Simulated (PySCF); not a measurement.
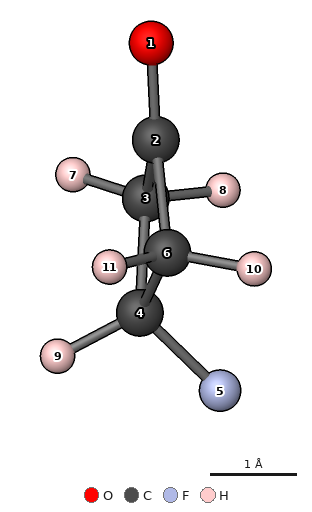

Starting structure of C4H5FO. A ball-and-stick model, seen from a free direction.

The start comes from GFN2-xTB.

Method: PBE0-D3(BJ)/def2-SVP geometry optimisation, gas phase (PySCF).

```xyz
11

O     2.3461    0.3331    0.0722
C     1.1680    0.1619   -0.0011
C    -0.0233    1.0891   -0.1493
C    -0.9352   -0.1117    0.1521
F    -1.8854   -0.3521   -0.8058
C     0.2743   -1.0598    0.0953
H    -0.0664    1.9337    0.5343
H    -0.1430    1.4537   -1.1685
H    -1.4585   -0.0750    1.1106
H     0.2898   -1.6577   -0.8149
H     0.4391   -1.7127    0.9492
```

Q: Predict the outcome.

A: The atom that moves furthest after the best rigid fit is O1 (0.19 Å). Largest moves by element: O 0.19 Å, H 0.14 Å, F 0.11 Å, C 0.06 Å. Near-neighbour distances that change, for instance: C3–H7 1.087 → 1.100 Å, C2–C6 1.517 → 1.525 Å, C2–C3 1.517 → 1.525 Å, C4–F5 1.371 → 1.364 Å. Among the angles between lasting bonds that change: C4–C6–H11 117.4° → 119.8°, C3–C4–H9 115.4° → 113.2°, C4–C6–H10 112.4° → 110.2°. After 9 geometry steps the energy has fallen by 2.98 kJ/mol. Largest force component: 0.58 eV/Å at the start, 0.019 eV/Å at the end. The run took roughly 40 core-seconds on a shared host.

The structure at the end:

```xyz
11

O     2.3267    0.3523    0.2563
C     1.1633    0.1685    0.0589
C    -0.0290    1.0895   -0.1754
C    -0.9296   -0.1089    0.1712
F    -1.9414   -0.3491   -0.7111
C     0.2698   -1.0673    0.0696
H    -0.0907    2.0111    0.4211
H    -0.1254    1.3414   -1.2449
H    -1.3546   -0.0525    1.1864
H     0.2771   -1.5656   -0.9144
H     0.4393   -1.8166    0.8564
```

After the run, drawn alike:

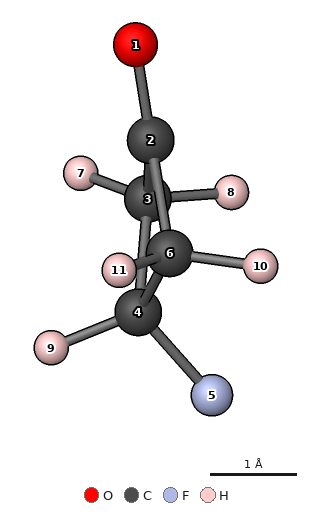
